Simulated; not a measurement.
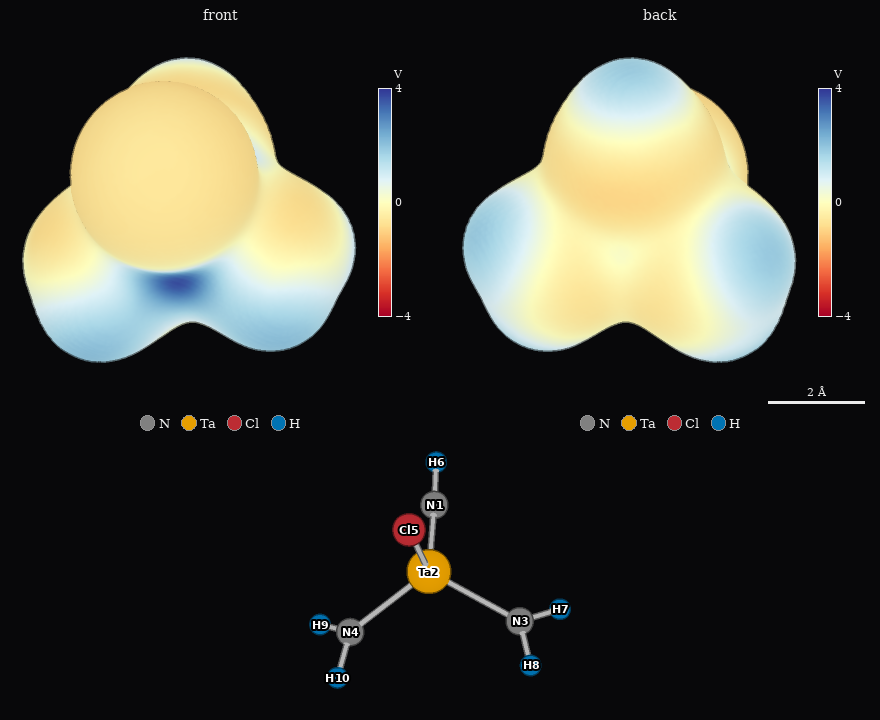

ClH₅N₃Ta (SMILES [NH]=[Ta]([NH2])([NH2])[Cl]). The molecular electrostatic potential painted on the density surface at 0.002 e/bohr³, seen from the front and from behind; the colour scale runs from red (negative) to blue (positive). The bare structure is drawn below in the same view.

Geometry: PBE0-D4/def2-TZVP; core potentials replace the inner electrons of Ta.

The calculation used an electronic-structure code, RKS PBE0-D4/def2-TZVPP.

```yaml
atoms:
  - { symbol: N, position_ang: [-1.3058, 0.3120, -1.2632] }
  - { symbol: Ta, position_ang: [0.1926, 0.2849, -0.3379] }
  - { symbol: N, position_ang: [0.7311, -1.6165, -0.2545] }
  - { symbol: N, position_ang: [-0.2716, 1.0031, 1.4456] }
  - { symbol: Cl, position_ang: [1.9112, 1.5574, -1.2852] }
  - { symbol: H, position_ang: [-2.0907, 0.4147, -1.8842] }
  - { symbol: H, position_ang: [0.2345, -2.3854, -0.6764] }
  - { symbol: H, position_ang: [1.5045, -1.9641, 0.2959] }
  - { symbol: H, position_ang: [-1.1845, 1.3220, 1.7296] }
  - { symbol: H, position_ang: [0.3620, 1.0209, 2.2331] }
```

### Which sites attract a positive test charge, and which a negative one?

A positive charge is drawn to the negative regions and a negative charge to the positive ones. The most negative region (about −0.9 V) lies over N1 and Cl5, the most positive (about +3.3 V) over Ta2.

Cost: a run of the PBE0-D4/def2-TZVPP single point behind this (10 atoms in its input) needed 2.6 s (wall time) on 4 threads of Intel Xeon Platinum 8488C. The command was `dft run in.yaml --threads 4 --pin off --events-out ev --progress --plain --max-ram 10444MiB`. The host was shared, so the time is rough. The program was a development build.
